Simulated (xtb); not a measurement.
**C8H18F2O2Ti (SMILES CC(C)(C)[O][Ti]([F])([F])[O]C(C)(C)C) at GFN2-xTB**

Wanted: a structure relaxation of C8H18F2O2Ti. 

Program for the calculation: xtb 6.7.1.

### 1 The structure to begin with

C8H18F2O2Ti: 31 atoms, total charge 0, spin state singlet. As SMILES, `CC(C)(C)[O][Ti]([F])([F])[O]C(C)(C)C`. All atoms were displaced at random from a relaxed shape. The run starts from this shape.

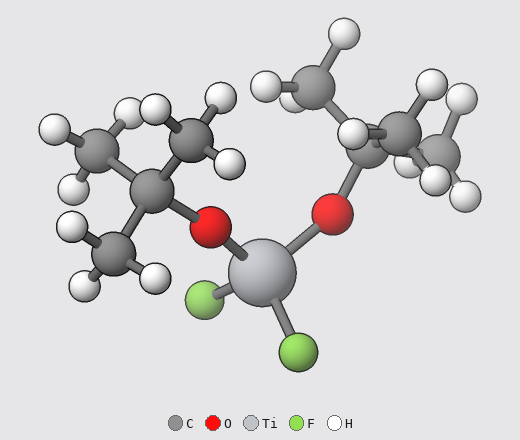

Viewed from a chosen angle; carbon grey, oxygen red, titanium light grey, fluorine green, hydrogen white.

### 2 A geometry optimisation at GFN2-xTB

File struc.xyz:

```xyz
31

C     -3.79206     1.06099    -0.53745
C     -2.25623     0.84374    -0.11357
C     -1.86887     0.69946     1.34127
C     -1.54637     2.04399    -0.69718
O     -1.80906    -0.29307    -0.83118
Ti    -0.60074    -1.48919    -1.26764
F     -0.37886    -1.53773    -3.04933
F     -0.96047    -3.12720    -0.69757
O      0.91769    -0.97231    -0.57708
C      2.25755    -0.81260     0.15726
C      2.45419     0.62484     0.26429
C      3.28007    -1.57137    -0.70681
C      2.08477    -1.53003     1.59861
H     -3.90210     1.06449    -1.45682
H     -4.05392     1.97500     0.10498
H     -4.24144     0.16156    -0.01963
H     -0.79917     0.52099     1.51624
H     -2.46728    -0.13679     1.72926
H     -2.33800     1.58257     1.91432
H     -1.64048     2.15628    -1.84633
H     -1.78262     3.05711    -0.32008
H     -0.38061     1.93217    -0.59670
H      3.39206     0.90078     0.79014
H      1.53993     1.06183     0.90153
H      2.42999     1.07988    -0.60796
H      3.08843    -2.60988    -0.68547
H      4.20339    -1.45815    -0.15043
H      3.27890    -1.05018    -1.64919
H      3.06952    -1.45450     2.05379
H      1.20438    -1.06137     2.10133
H      1.92418    -2.51040     1.43288
```

Started as:

```console
xtb struc.xyz -o lax --chrg 0 > out.txt
```

The program printed:

```text
* xtb version 6.7.1
[...]
          :  # basis functions                  76          :
[...]
          :  # electrons                        80          :
[...]
          :  Hamiltonian                  GFN2-xTB          :
[...]
          :  net charge                          0          :
          :  unpaired electrons                  0          :
[...]
   *** convergence criteria satisfied after 12 iterations ***
[...]
   *** GEOMETRY OPTIMIZATION CONVERGED AFTER 44 ITERATIONS ***
[...]
   *** convergence criteria satisfied after 3 iterations ***
[...]
         ::                     SUMMARY                     ::
         :::::::::::::::::::::::::::::::::::::::::::::::::::::
         :: total energy             -45.875637730249 Eh    ::
         :: gradient norm              0.000666475943 Eh/a0 ::
         :: HOMO-LUMO gap              4.170106765557 eV    ::
         ::.................................................::
         :: SCC energy               -46.322951366983 Eh    ::
         :: -> isotropic ES            0.128289463925 Eh    ::
         :: -> anisotropic ES         -0.002605528296 Eh    ::
         :: -> anisotropic XC          0.012459575935 Eh    ::
         :: -> dispersion             -0.024086644315 Eh    ::
         :: repulsion energy           0.447313636734 Eh    ::
         :: add. restraining           0.000000000000 Eh    ::
         :: total charge              -0.000000000000 e     ::
         :::::::::::::::::::::::::::::::::::::::::::::::::::::
[...]
        40        2.0000           -0.3998154             -10.8795 (HOMO)
        41                         -0.2465668              -6.7094 (LUMO)
[...]
     #   Z          covCN         q      C6AA      α(0)
     1   6 C        3.754    -0.120    22.859     6.817
     2   6 C        4.009     0.163    17.909     6.012
     3   6 C        3.754    -0.131    23.081     6.851
     4   6 C        3.795    -0.140    23.206     6.860
     5   8 O        1.580    -0.474    22.384     6.384
     6  22 Ti       3.423     1.147   101.451    24.584
     7   9 F        0.664    -0.452    14.225     4.452
     8   9 F        0.664    -0.454    14.243     4.455
     9   8 O        1.579    -0.495    22.837     6.449
    10   6 C        4.054     0.164    17.900     6.010
    11   6 C        3.754    -0.122    22.888     6.822
    12   6 C        3.829    -0.141    23.190     6.852
    13   6 C        3.754    -0.130    23.049     6.846
    14   1 H        0.925     0.057     2.238     2.339
[...]
     #   Z sym  total        # sym  WBO       # sym  WBO       # sym  WBO
 ---------------------------------------------------------------------------
     1   6 C    3.994 --    15 H    0.986    16 H    0.981    14 H    0.979
                             2 C    0.978
     2   6 C    3.951 --     1 C    0.978     5 O    0.976     3 C    0.969
                             4 C    0.962
     3   6 C    3.993 --    19 H    0.984    18 H    0.977     2 C    0.969
                            17 H    0.942
     4   6 C    3.992 --    21 H    0.982     2 C    0.962    20 H    0.953
                            22 H    0.924
     5   8 O    2.186 --     6 Ti   1.024     2 C    0.976
     6  22 Ti   4.471 --     5 O    1.024     9 O    0.989     8 F    0.852
                             7 F    0.850
     7   9 F    0.961 --     6 Ti   0.850
     8   9 F    0.960 --     6 Ti   0.852
[...]
molecular dipole:
                 x           y           z       tot (Debye)
 q only:        0.704       1.392       1.121
   full:        0.571       1.025       0.834       3.659
molecular quadrupole (traceless):
[...]
          | TOTAL ENERGY              -45.875637730249 Eh   |
          | GRADIENT NORM               0.000666475943 Eh/α |
          | HOMO-LUMO GAP               4.170106765557 eV   |
           -------------------------------------------------
[...]
```

Standard error:

```text
normal termination of xtb
```

It also wrote xtbopt.xyz:

```text
31
 energy: -45.875637730249 gnorm: 0.000666475943 xtb: 6.7.1
C           -3.83437598495127        0.77932820040853       -0.37731177000678
C           -2.31796183647809        0.68964731570174       -0.14806796870728
C           -1.97320574640130        0.98136437350403        1.32234443119483
C           -1.58095706814183        1.67951668046087       -1.07273537784592
O           -1.88506703360027       -0.60103819849376       -0.45254272276775
Ti          -0.30168567091332       -1.06235764006187       -0.88089218543868
F            0.00323088628801       -0.72021190717942       -2.55693384852314
F           -0.26422366281762       -2.77032264058066       -0.58991046050433
O            0.83093437578276       -0.18738381980937        0.05623052963023
C            2.13039031387328       -0.65734826943781        0.29453481520722
C            3.03860561816058        0.54531997411389        0.59593903835288
C            2.63428601931411       -1.39580415879230       -0.96106268091519
C            2.08428278308693       -1.61619408995783        1.49607321494393
H           -4.05756388264160        0.56797124614979       -1.42084028796589
H           -4.20299956255609        1.76949938343000       -0.12350848209160
H           -4.33996253327547        0.03978077861920        0.23920180243184
H           -0.90157041364833        0.81514359881819        1.46445511325516
H           -2.52349046382212        0.29739596822122        1.96683927337641
H           -2.22673319253825        2.00487714334582        1.58674692831789
H           -1.74246122412667        1.38085274451394       -2.11168170226695
H           -1.94820548774728        2.69367857521495       -0.92959129544362
H           -0.50670179310325        1.64182935919316       -0.85613634969297
H            4.04905418847821        0.21634607376332        0.82132150342170
H            2.64422149259019        1.09681179017801        1.44671718145808
H            3.05973786211055        1.20930894654094       -0.26626140730140
H            2.02633936096516       -2.28900339248611       -1.14022096083516
H            3.67426806545522       -1.69290544658378       -0.83950212759400
H            2.55166002772681       -0.72934595256715       -1.82467760934388
H            3.06285649161355       -2.05193346692304        1.68145398524596
H            1.76211235269455       -1.07321579306557        2.38393283194211
H            1.36195571862226       -2.41069737623917        1.29156658846158
```

It took 3 s on 1 thread of Intel Xeon at 2.50GHz (Skylake/Cascade Lake), shared host.

Step by step:

```tsv
step	energy from the first frame kept (eV)
0	0.0000
2	-2.6620
4	-2.7727
6	-2.8072
8	-2.8727
10	-2.9324
12	-2.9698
14	-2.9987
16	-3.0243
18	-3.0505
20	-3.0668
22	-3.0768
24	-3.0846
26	-3.0896
28	-3.0923
30	-3.0956
32	-3.0998
34	-3.1044
36	-3.1075
38	-3.1098
40	-3.1122
42	-3.1135
43	-3.1138
```

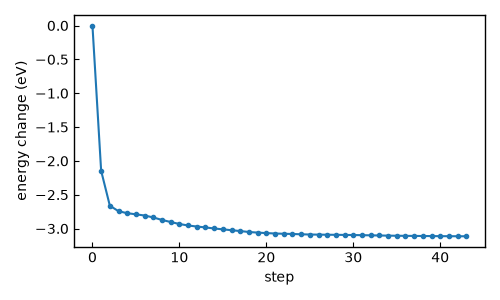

Energy along the run.

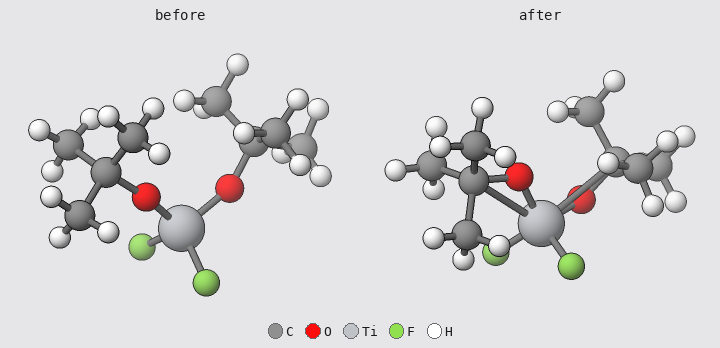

Before and after, at one scale.

After the run. Some bond lengths: C1–C2 1.536 Å, C2–C3 1.538 Å, C2–C4 1.542 Å, C2–O5 1.395 Å, O5–Ti6 1.704 Å, Ti6–F7 1.738 Å, Ti6–F8 1.733 Å, Ti6–O9 1.711 Å, O9–C10 1.402 Å, C10–C11 1.537 Å, C10–C12 1.541 Å, C10–C13 1.538 Å, C1–H14 1.088 Å, C1–H15 1.087 Å, C1–H16 1.087 Å, C3–H17 1.094 Å. Some angles: C1–C2–C3 110.7°, C1–C2–C4 110.2°, C1–C2–O5 109.1°, C3–C2–C4 110.1°, C3–C2–O5 108.3°, C4–C2–O5 108.3°, C2–O5–Ti6 126.4°, O5–Ti6–F7 110.6°, O5–Ti6–F8 104.2°, O5–Ti6–O9 109.8°.

### 3 What came out

At GFN2-xTB:

| quantity | value |
| --- | --- |
| total energy at the end | -45.87564 Eh |
| dipole moment | 3.66 D |
| HOMO energy | -10.88 eV |
| LUMO energy | -6.71 eV |
| HOMO–LUMO gap | 4.17 eV |
| dispersion energy | -63.24 kJ/mol |
| mean polarisability (D4 model) | 140.5 bohr³ |

What this shows: At the final geometry: Some bond lengths: C1–C2 1.536 Å, C2–C3 1.538 Å, C2–C4 1.542 Å, C2–O5 1.395 Å, O5–Ti6 1.704 Å, Ti6–F7 1.738 Å, Ti6–F8 1.733 Å, Ti6–O9 1.711 Å, O9–C10 1.402 Å, C10–C11 1.537 Å, C10–C12 1.541 Å, C10–C13 1.538 Å, C1–H14 1.088 Å, C1–H15 1.087 Å, C1–H16 1.087 Å, C3–H17 1.094 Å. Some angles: C1–C2–C3 110.7°, C1–C2–C4 110.2°, C1–C2–O5 109.1°, C3–C2–C4 110.1°, C3–C2–O5 108.3°, C4–C2–O5 108.3°, C2–O5–Ti6 126.4°, O5–Ti6–F7 110.6°, O5–Ti6–F8 104.2°, O5–Ti6–O9 109.8°. The optimisation took 44 steps and changed the energy by -3.114 eV. Mulliken charges run from -0.50 on O9 to +1.15 on Ti6.
